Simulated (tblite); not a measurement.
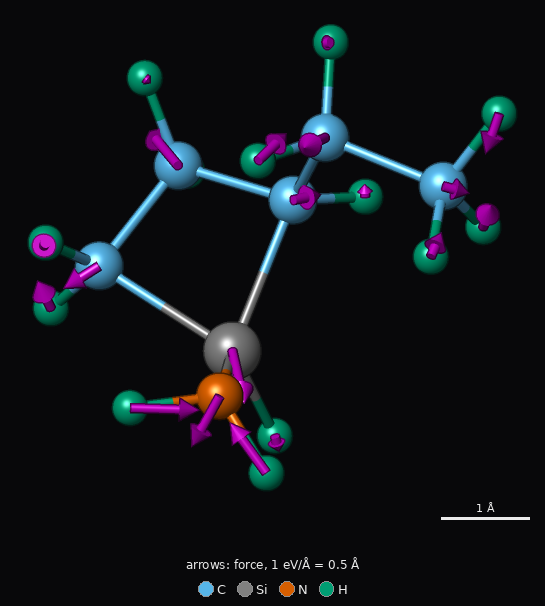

Starting geometry of C₅H₁₃NSi with the computed forces as purple arrows. The picture is a ball-and-stick view, seen at a tilt.

Computed with GFN2-xTB geometry optimisation, gas phase in tblite 0.8.0. 

What follows when this structure is relaxed?

Answer. It isn't relaxed: the largest force vector, on a C atom, is 1.88 eV/Å. The final displacements have little in common with the starting forces (cosine between the two patterns 0.29). After 99 geometry steps the energy has fallen by 14.5 kcal/mol. An H atom moves most after the best rigid fit: 0.68 Å. Largest moves by element: H 0.68 Å, Si 0.15 Å, C 0.11 Å, N 0.08 Å. Near-neighbour distances that change, for instance: H–N 1.055 → 1.008 Å, C–H 1.138 → 1.092 Å, C–Si 1.872 → 1.916 Å, C–Si 1.864 → 1.903 Å. Bond angles that change, for instance: Si–N–H 108.9° → 117.7°, H–C–H 115.1° → 107.5°, Si–C–H 112.1° → 118.2°. Among other motions, torsion angles change about C–C by about 40°, N–Si by about 35°.

Timing: the GFN2-xTB geometry optimisation behind this (20 atoms in its input) took 2.1 s of wall time on one thread of Intel Xeon at 2.5 GHz, with a peak memory of 0.18 GiB. The host was shared with other jobs, which can slow a run.
